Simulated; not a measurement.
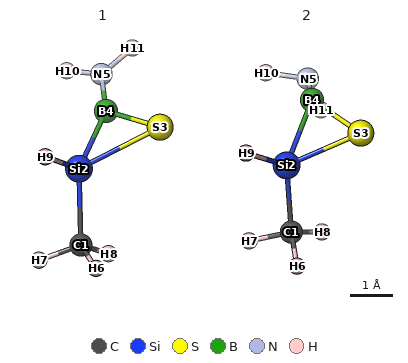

Two geometries of CH₆BNSSi (coarse preliminary run), drawn at one scale. One is the start of a relaxation, the other its converged end. Style: ball-and-stick. Shown from a free direction.

Method: RKS PBE-D4/def2-SVP. Settings: force threshold 0.03 eV/Å; at most 200 steps.

> Which one is relaxed?

Structure 1 is the relaxed one. The start comes from a force field. H11 moves most after the best rigid fit: 1.60 Å. Largest moves by element: H 1.60 Å, S 0.50 Å, B 0.41 Å, C 0.40 Å, Si 0.30 Å, N 0.13 Å. Near-neighbour distances that change, for instance: Si2–S3 1.976 → 2.213 Å, S3–B4 1.980 → 1.822 Å, B4–N5 1.519 → 1.395 Å, Si2–B4 2.054 → 1.943 Å. Bond angles that change, for instance: B4–N5–H10 104.1° → 122.8°, B4–N5–H11 107.3° → 123.0°, Si2–B4–N5 140.0° → 153.9°. Among other motions, torsion angles change about S3–B4 by about 45°. The energy falls by 223.2 kJ/mol in 13 geometry steps. Largest force component: 3.9 eV/Å at the start, 0.0083 eV/Å at the end.

A run of the calculation behind this (11 atoms in its input) took 19 s on 4 threads of AMD EPYC 7R43. Launch command: `dft run in.yaml --threads 4 --pin off --events-out ev --progress --plain --max-ram 10444MiB`. The host was shared with other jobs. The program was a development build.
